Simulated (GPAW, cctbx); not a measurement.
# Where the spherical-atom model fails for Sc₂C

Sc₂C (space group P3̄m1, No. 164), with a = 3.327 Å and c = 5.663 Å. X-ray intensities were simulated from a density by PBE in GPAW (a 550 eV cutoff and 8 × 8 × 4 k-points), with known thermal motion and noise (60,000 counts for the strongest reflection, and 1 % on top), and then refined in cctbx with spherical atoms, as is usual. The goodness of fit tells how far the misfit exceeds the noise, for three ranges of the data; d is the spacing of the reflecting planes.

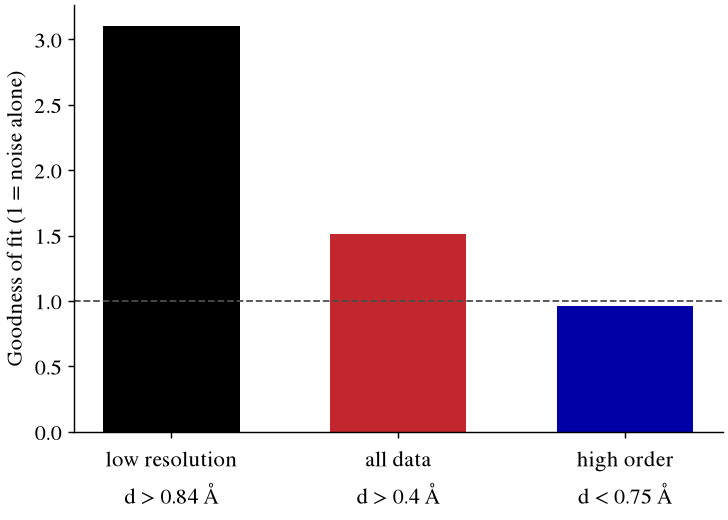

With the low-resolution data alone the goodness of fit is 3.1, with the high-order data 1.0. The shared and shifted outer electrons show at low angles; at high angles the cores do nearly all of the scattering, and they stay spherical. In all three fits the displacement parameters stay within 5 % or three standard uncertainties of the true ones.

Whether Sc₂C takes this structure at room conditions isn't tested here.

Wall times of the underlying runs (Sc2C), on shared hosts:

| program | run | level | atoms | k-mesh | cutoff | hardware | runs | wall time |
| --- | --- | --- | --- | --- | --- | --- | --- | --- |
| GPAW | SCF and density | PBE | 3 | 8×8×4 | 550 eV | 4 MPI ranks of Arm Neoverse V1 | 1 | 11 s |
| cctbx | simulated reflections | – | – | – | – | 1 thread of Arm Neoverse V1 | 1 | 0.29 s |
| cctbx | refinement | – | – | – | – | 1 thread of Arm Neoverse V1 | 3 | 0.35 to 0.37 s each |

Each time is that of one step. Some steps read the files of earlier runs, which need not all be listed here.
